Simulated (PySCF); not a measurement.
The calculation's input:

```
{"job": {"kind": "uv", "xc": "CAM-B3LYP", "basis": "def2-SVPD", "nstates": 8, "ntriplets": 3}, "charge": 0, "multiplicity": 1}
C     -2.448661     0.066449     0.593516
C     -1.335940     0.039221    -0.442418
O     -0.057073     0.369557     0.133497
C      0.702859    -0.644990     0.549245
F      1.005442    -1.471354    -0.525439
F      0.051078    -1.479641     1.394655
O      1.822258    -0.257526     1.169670
C      2.637334     0.657170     0.436652
H     -2.301004    -0.708067     1.341266
H     -2.469275     1.033103     1.089910
H     -3.400657    -0.099347     0.096626
H     -1.493744     0.808935    -1.201048
H     -1.272505    -0.938569    -0.927671
H      3.512518     0.814657     1.061049
H      2.107799     1.597322     0.274892
H      2.931971     0.222023    -0.520848
```

Launched as:

```sh
OMP_NUM_THREADS=1 python probes_run.py task.json out
```

Geometry: GFN2-xTB.

The calculation used CAM-B3LYP/def2-SVPD, SCF density, gas phase (PySCF 2.14.0).

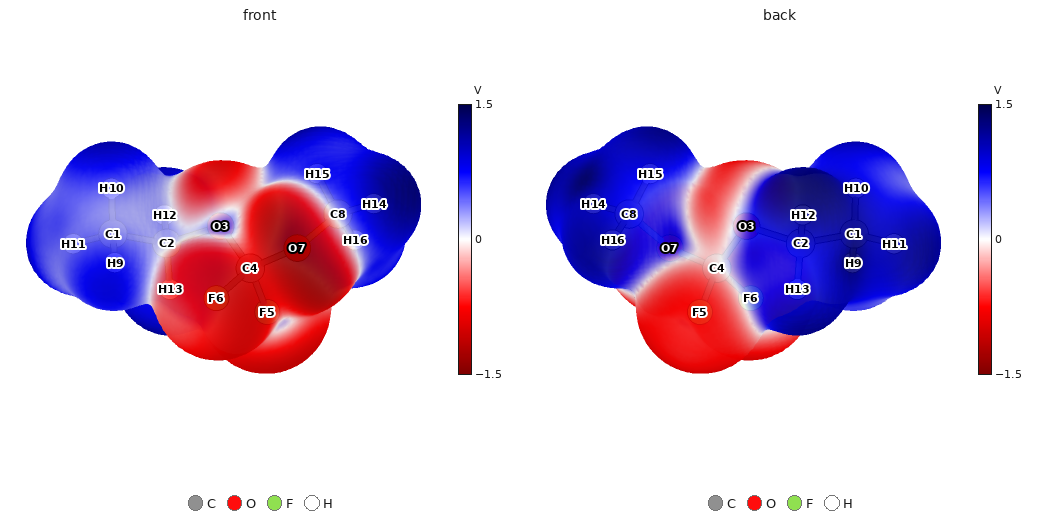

C$_{4}$H$_{8}$F$_{2}$O$_{2}$. The molecular electrostatic potential painted on the density surface at 0.004 e/bohr³, seen from the front and from behind; the colour scale runs from red (negative) to blue (positive).

Describe the electrostatic potential map.

The most negative region (about −1.3 V) lies over O7, the most positive (about +1.4 V) over C2, C8, H12 and H14. O7 is a likely acceptor of a hydrogen bond.

How polar is the molecule by this calculation?

Its dipole moment is 2.51 D.

The TDDFT CAM-B3LYP/def2-SVPD run behind this (16 atoms in its input) took 67 s on one thread of Arm Neoverse V1, with a peak memory of 1.1 GiB. The host was shared with other jobs.
